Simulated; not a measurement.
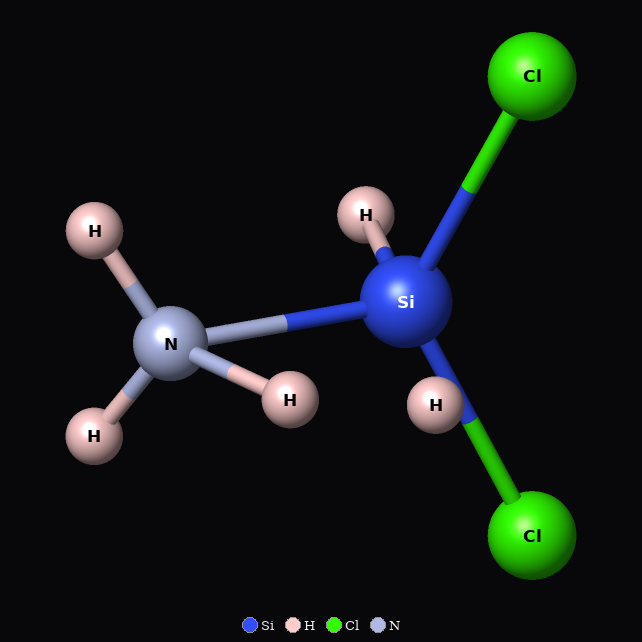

Sticks follow a distance rule. Harmonic vibrations computed with RKS PBE0-D4/def2-TZVP at a stationary point of the same level.

Q: Minimum or transition state?

A: A first-order saddle point: one imaginary frequency, 1468i cm⁻¹.

Q: List the wavenumbers.

A: 21 modes: 1468i, 103, 111, 196, 366, 411, 567, 683, 733, 756, 870, 915, 923, 970, 1501, 1510, 1756, 1854, 2203, 3514, 3623 cm⁻¹.

The PBE0-D4/def2-TZVP vibrational analysis behind this (9 atoms in its input) took 84 s of wall time on 4 threads of Arm Neoverse V2. The host was shared, and the program was a development build.
